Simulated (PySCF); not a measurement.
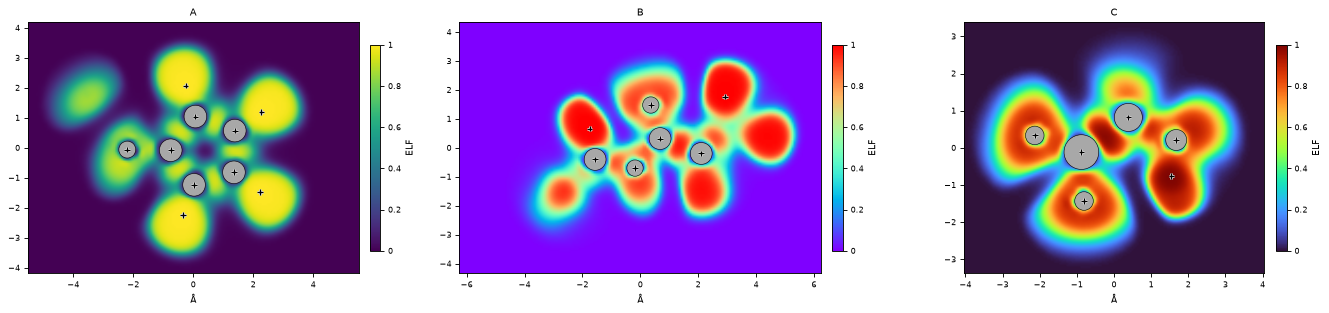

The ELF of 3 systems, each on a plane through atoms (crosses mark nuclei in the plane; grey discs cover the cores).

All numbers below come from PBE0/pcSseg-1, SCF density, gas phase, non-relativistic (PySCF).

System 1: CH$_{3}$BF$_{2}$O, the plane of atoms C2, B3 and F4. Geometry: GFN2-xTB, MD frame at 250 fs, 200 K.

```yaml
atoms:
  - { symbol: O, position_ang: [-1.5370, 0.5384, -0.2333] }
  - { symbol: C, position_ang: [-0.4235, -0.2213, -0.7265] }
  - { symbol: B, position_ang: [0.9010, -0.2257, 0.1191] }
  - { symbol: F, position_ang: [1.9455, -1.0121, -0.1387] }
  - { symbol: F, position_ang: [1.0383, 0.4475, 1.2551] }
  - { symbol: H, position_ang: [-1.1933, 1.1005, 0.4993] }
  - { symbol: H, position_ang: [-0.6739, -1.2587, -0.7502] }
  - { symbol: H, position_ang: [-0.2296, 0.2114, -1.7508] }
```

System 2: C$_{6}$H$_{10}$O$_{2}$ (SMILES CCC(=O)OC1CC1), the plane of atoms O4, C3 and O5. Geometry: GFN2-xTB, NEB image 0 of 0 to 8.

```csv
atom,x (Å),y (Å),z (Å)
C,-3.1584,-0.4163,0.3746
C,-1.9628,-0.0529,-0.4966
C,-0.7450,0.2704,0.3410
O,-0.7668,0.7334,1.4504
O,0.3749,-0.0130,-0.3346
C,1.6126,0.2672,0.2843
C,2.7244,0.7405,-0.5968
C,2.7520,-0.6490,-0.0282
H,-4.0541,-0.5169,-0.2324
H,-2.9799,-1.3555,0.8922
H,-3.3193,0.3580,1.1201
H,-2.1885,0.8421,-1.0829
H,-1.7097,-0.8540,-1.1914
H,1.4939,0.6732,1.2816
H,3.4033,1.4808,-0.2040
H,2.5099,0.8452,-1.6485
H,3.4511,-0.8786,0.7603
H,2.5537,-1.4683,-0.7009
```

System 3: C$_{6}$H$_{5}$F$_{2}$O (SMILES FC(F)Oc1cc[cH-]c1) (charge −1), the plane of atoms C6, C5 and C9. Geometry: GFN2-xTB, NEB image 0 of 0 to 8.

```xyz
14

F     2.9064   -0.9110    1.3748
C     2.2080   -0.0426    0.5476
F     3.2382    0.6894   -0.0162
O     1.4987   -0.6746   -0.3442
C     0.0938   -0.3167   -0.3426
C    -0.9537   -1.2132   -0.1621
C    -2.1297   -0.4646   -0.2053
C    -1.7965    0.8742   -0.3909
C    -0.4081    0.9756   -0.4729
H     1.6543    0.6494    1.2079
H    -0.8627   -2.2798   -0.0333
H    -3.1309   -0.8614   -0.1069
H    -2.4915    1.6999   -0.4605
H     0.1730    1.8749   -0.6176
```

Question: Which map belongs to which system?

Answer: Panel A is system 3, C$_{6}$H$_{5}$F$_{2}$O: the plane holds O, C and H. C–C (1.39 Å): the ELF peaks at about 0.95 between the atoms, as expected for localised, covalent bonding. Panel B is system 2, C$_{6}$H$_{10}$O$_{2}$: the plane holds C, O and H. C–O (1.20 Å): the ELF peaks at about 0.85 between the atoms: a short, multiple covalent bond. Panel C is system 1, CH$_{3}$BF$_{2}$O: the plane holds O, C, B, F and H. B–F (1.33 Å): the ELF peaks at about 0.85 between the atoms (a polar covalent bond).

Time and hardware: 3 timed runs behind this (PBE0/pcSseg-1 NMR shielding; inputs of 8 to 18 atoms) took 18 to 84 s of wall time each, on one thread of Intel Xeon at 2.5 GHz. The hosts were shared with other jobs, which can slow a run.
